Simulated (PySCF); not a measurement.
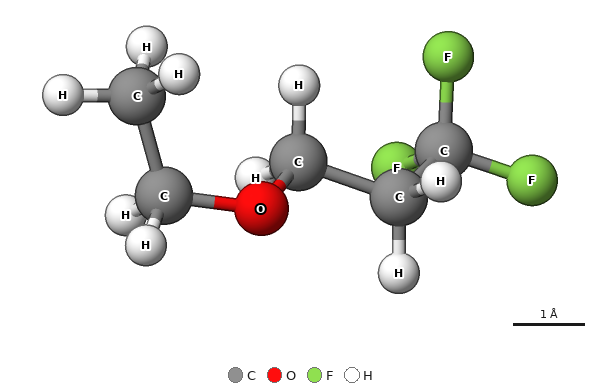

*The structure (ball-and-stick view, seen at a tilt).*

Bond lengths as drawn: C–C 1.51 to 1.53 Å, C–F 1.34 Å, C–H 1.09 to 1.10 Å and C–O 1.41 Å.

**Spin–spin coupling calculation, with input and output: C$_{5}$H$_{9}$F$_{3}$O**

The run: spin–spin coupling calculation of C$_{5}$H$_{9}$F$_{3}$O, SMILES CCOCCC(F)(F)F. Method and program: PBE0/MINI indirect spin-spin coupling, non-relativistic, gas phase (PySCF 2.14.0).

The geometry comes from this level: GFN2-xTB.

**Log**
```
coarse grid: 15360 points
cycle   1  E = -565.7010534899  dE =  1.612e+00  |g| = 7.720e-01  |ddm| = 6.035e+00
cycle   2  E = -565.7343932990  dE = -3.334e-02  |g| = 7.535e-01  |ddm| = 2.299e+00
cycle   3  E = -565.9009063273  dE = -1.665e-01  |g| = 4.813e-02  |ddm| = 1.143e+00
cycle   4  E = -565.9015481508  dE = -6.418e-04  |g| = 1.643e-02  |ddm| = 9.976e-02
cycle   5  E = -565.9016307756  dE = -8.262e-05  |g| = 1.760e-03  |ddm| = 2.851e-02
cycle   6  E = -565.9016316876  dE = -9.120e-07  |g| = 6.065e-04  |ddm| = 3.985e-03
final grid: 150408 points
cycle   7  E = -565.9842610847  dE = -1.979e-05  |g| = 4.765e-03  |ddm| = 2.223e-02
cycle   8  E = -565.9842626757  dE = -1.591e-06  |g| = 4.333e-03  |ddm| = 1.488e-02
cycle   9  E = -565.9842684825  dE = -5.807e-06  |g| = 3.052e-04  |ddm| = 6.963e-03
cycle  10  E = -565.9842685139  dE = -3.135e-08  |g| = 3.480e-05  |ddm| = 6.085e-04
cycle  11  E = -565.9842685143  dE = -3.874e-10  |g| = 1.073e-05  |ddm| = 7.471e-05
```

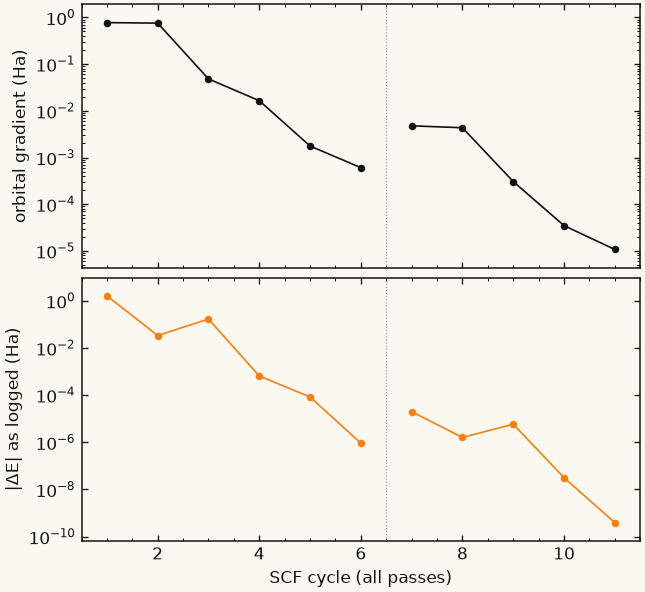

*Convergence of the self-consistent field: orbital gradient and size of the energy change against the SCF cycle. The dotted line marks the change from a coarse to the final integration grid.*

The first 6 cycles use a coarse grid, the final grid takes over at cycle 7, and the field converges after 11 cycles in all.

```
converged SCF energy = -565.9842685143

Indirect spin-spin couplings (Hz)
  i      j    bonds     total        FC       PSO       DSO        SD
  0 C    9 H    1     71.384    70.445     0.112     0.827         -
  0 C   10 H    1     72.509    71.520     0.123     0.866         -
  0 C   11 H    1     72.823    71.805     0.134     0.884         -
  0 C   12 H    2     -2.866    -2.637    -0.083    -0.146         -
  0 C   13 H    2     -2.261    -2.056    -0.083    -0.122         -
  0 C   14 H    4      0.161     0.186     0.009    -0.033         -
  0 C   15 H    4      0.748     0.499    -0.026     0.275         -
  1 C    7 F    5      0.449     0.347     0.201    -0.191     0.092
  1 C    9 H    2     -2.587    -2.527     0.009    -0.069         -
  1 C   10 H    2     -4.184    -4.078    -0.045    -0.062         -
  1 C   11 H    2     -3.740    -3.599    -0.077    -0.064         -
  1 C   12 H    1     79.616    78.496    -0.051     1.171         -
  1 C   13 H    1     75.753    74.707    -0.164     1.211         -
  1 C   14 H    3      0.970     0.886    -0.058     0.142         -
  1 C   15 H    3     -0.057     0.063    -0.106    -0.014         -
  1 C   16 H    4     -0.461    -0.215     0.007    -0.253         -
  1 C   17 H    4     -0.413    -0.211    -0.008    -0.194         -
  2 O    7 F    4     -1.689    -1.029    -0.403     0.091    -0.348
  2 O    9 H    3     -0.817    -1.104     0.074     0.213         -
  2 O   10 H    3      0.202     0.266    -0.015    -0.048         -
  2 O   11 H    3     -0.395    -0.417     0.001     0.021         -
  2 O   12 H    2     -8.728    -7.972    -0.721    -0.035         -
  2 O   13 H    2     -1.860    -1.586    -0.300     0.026         -
  2 O   14 H    2     -2.257    -1.922    -0.326    -0.008         -
  2 O   15 H    2     -2.160    -1.702    -0.448    -0.010         -
  2 O   16 H    3     -0.182     0.192    -0.264    -0.110         -
  2 O   17 H    3     -0.130     0.166    -0.191    -0.106         -
  3 C    6 F    3     -0.168    -0.084    -0.250     0.203    -0.036
  3 C    7 F    3     -0.592    -1.225     0.604    -0.219     0.249
  3 C    8 F    3     -0.288    -0.217    -0.238     0.203    -0.037
  3 C    9 H    4     -0.187     0.032     0.047    -0.266         -
  3 C   11 H    4      0.304     0.030    -0.022     0.296         -
  3 C   12 H    3      5.085     5.585     0.012    -0.512         -
  3 C   13 H    3      1.011     0.929    -0.043     0.125         -
  3 C   14 H    1     75.301    74.071    -0.201     1.431         -
  3 C   15 H    1     78.041    76.799    -0.197     1.439         -
  3 C   16 H    2     -3.923    -4.005    -0.040     0.121         -
  3 C   17 H    2     -3.910    -3.977    -0.049     0.116         -
  4 C    6 F    2     12.169    10.452    -0.199     0.150     1.766
  4 C    7 F    2     12.581    12.305    -1.110     0.144     1.242
  4 C    8 F    2     12.427    10.690    -0.176     0.150     1.764
  4 C   12 H    4     -0.369    -0.183     0.040    -0.227         -
  4 C   13 H    4     -0.325    -0.209     0.027    -0.143         -
  4 C   14 H    2     -2.711    -2.780    -0.069     0.138         -
  4 C   15 H    2     -2.410    -2.486    -0.074     0.150         -
  4 C   16 H    1     73.455    71.969     0.134     1.352         -
  4 C   17 H    1     73.459    71.974     0.133     1.352         -
  5 C    6 F    1   -334.871  -298.626   -39.092     1.797     1.050
  5 C    7 F    1   -331.128  -294.383   -39.512     1.773     0.994
  5 C    8 F    1   -334.584  -298.349   -39.083     1.797     1.052
  5 C   14 H    3      0.764     0.401     0.022     0.341         -
  5 C   15 H    3      0.666     0.294     0.021     0.352         -
  5 C   16 H    2     -3.420    -3.991     0.142     0.429         -
  5 C   17 H    2     -3.387    -3.956     0.141     0.428         -
  6 F    7 F    2    182.478   -17.880    98.538     0.328   101.492
  6 F    8 F    2    169.355   -20.096    88.464     0.401   100.585
  6 F    9 H    7     -0.351     0.008     0.075    -0.427    -0.006
  6 F   12 H    6     -0.333     0.031     0.369    -0.723    -0.009
  6 F   14 H    4      1.514     0.006     1.772    -0.020    -0.244
  6 F   15 H    4     -0.333    -0.978    -0.889     1.623    -0.090
  6 F   16 H    3     -0.149    -2.151     2.141     0.371    -0.511
  6 F   17 H    3      2.341     2.221     1.843    -1.727     0.004
  7 F    8 F    2    182.042   -17.865    98.138     0.328   101.442
  7 F   10 H    7      0.164     0.006     0.616    -0.466     0.007
  7 F   11 H    7      0.280    -0.003     0.765    -0.494     0.012
  7 F   14 H    4      0.161    -0.494     1.791    -1.038    -0.099
  7 F   16 H    3     -0.316    -1.967     1.822     0.376    -0.548
  7 F   17 H    3     -0.297    -1.943     1.814     0.384    -0.551
  8 F    9 H    7     -0.261     0.004     0.207    -0.461    -0.011
  8 F   11 H    7      0.240     0.001     0.229     0.036    -0.026
  8 F   12 H    6     -0.362     0.010     0.265    -0.632    -0.006
  8 F   14 H    4     -0.283    -0.898    -0.889     1.587    -0.083
  8 F   15 H    4      1.550     0.002     1.793     0.002    -0.247
  8 F   16 H    3      2.384     2.264     1.842    -1.728     0.006
  8 F   17 H    3     -0.128    -2.136     2.155     0.361    -0.508
  9 H   10 H    2     -9.434    -7.943     0.678    -2.169         -
  9 H   11 H    2     -9.441    -8.023     0.666    -2.084         -
  9 H   12 H    3      1.071     1.204     0.022    -0.155         -
  9 H   13 H    3      0.076     0.400     0.078    -0.403         -
  9 H   14 H    5     -0.641    -0.055     0.182    -0.768         -
  9 H   15 H    5     -0.673    -0.051     0.186    -0.809         -
  9 H   16 H    6     -0.625     0.004     0.171    -0.800         -
  9 H   17 H    6     -0.641     0.050     0.196    -0.887         -
 10 H   11 H    2     -8.724    -7.388     0.643    -1.979         -
 10 H   12 H    3      1.003     1.351     0.093    -0.441         -
 10 H   13 H    3      5.438     7.461     0.529    -2.552         -
 10 H   14 H    5     -0.745     0.034     0.223    -1.002         -
 10 H   15 H    5      0.642    -0.039    -0.215     0.896         -
 10 H   17 H    6     -0.574    -0.004     0.156    -0.726         -
 11 H   12 H    3      5.346     7.388     0.522    -2.565         -
 11 H   13 H    3      1.977     2.062    -0.034    -0.051         -
 11 H   14 H    5      0.671    -0.004    -0.185     0.860         -
 11 H   15 H    5      1.355    -0.680    -0.508     2.543         -
 11 H   16 H    6     -0.232     0.004     0.079    -0.316         -
 11 H   17 H    6     -0.566     0.009     0.186    -0.761         -
 12 H   13 H    2     -8.636    -7.576     0.455    -1.516         -
 12 H   14 H    4     -1.468    -0.315     0.265    -1.418         -
 12 H   15 H    4     -1.762    -0.351     0.317    -1.728         -
 12 H   16 H    5     -0.638     0.008     0.098    -0.743         -
 12 H   17 H    5     -0.417     0.065     0.055    -0.536         -
 13 H   14 H    4      2.235     0.504    -0.457     2.188         -
 13 H   16 H    5     -0.903    -0.004     0.235    -1.135         -
 13 H   17 H    5     -0.201     0.005     0.024    -0.230         -
 14 H   15 H    2     -6.047    -5.693     0.301    -0.655         -
 14 H   16 H    3      5.645     7.294     0.524    -2.172         -
 14 H   17 H    3      2.082     1.765    -0.023     0.339         -
 15 H   16 H    3      2.129     1.771    -0.028     0.386         -
 15 H   17 H    3      5.512     7.148     0.526    -2.163         -
 16 H   17 H    2     -8.467    -8.005     0.553    -1.015         -
```

The run was set up as follows.

**Input file**
```
{"job": {"kind": "j", "xc": "PBE0", "basis": "MINI"}, "charge": 0, "multiplicity": 1}
C      2.597037     0.724821    -0.604538
C      1.992703    -0.655797    -0.361323
O      0.675172    -0.802025    -0.849754
C     -0.293819    -0.065144    -0.146241
C     -1.668018    -0.527172    -0.633375
C     -2.772909     0.216799     0.080858
F     -2.710997     1.543422    -0.114841
F     -3.989641    -0.170953    -0.327574
F     -2.741627     0.032183     1.410286
H      3.654188     0.704865    -0.355285
H      2.486896     0.998500    -1.650945
H      2.113112     1.480262     0.009774
H      2.565976    -1.413087    -0.901003
H      2.018286    -0.890569     0.713522
H     -0.199226    -0.244186     0.936635
H     -0.183825     1.013168    -0.330694
H     -1.761228    -0.343807    -1.704461
H     -1.790840    -1.594962    -0.447458
```

The first line tells a small driver script what to run in PySCF; the rest is the geometry in Å.

Launch command:
```bash
OMP_NUM_THREADS=1 python <driver script> task.json out
```

**Summary**

```json
{"quantity": "outcome", "value": "converged"}
{"quantity": "total energy", "value": "−565.984269 hartree"}
{"quantity": "HOMO", "value": "−8.34 eV"}
{"quantity": "LUMO", "value": "2.82 eV"}
{"quantity": "dipole moment", "value": "1.83 D"}
{"quantity": "hardware", "value": "1 CPU thread, shared host"}
{"quantity": "wall time", "value": "8.8 s"}
{"quantity": "peak memory", "value": "0.6 GiB"}
```

**Remarks**

Settings chosen away from the usual ones: PBE0/MINI.

Hardware: one thread of Arm Neoverse V1. The machine was shared with other jobs.
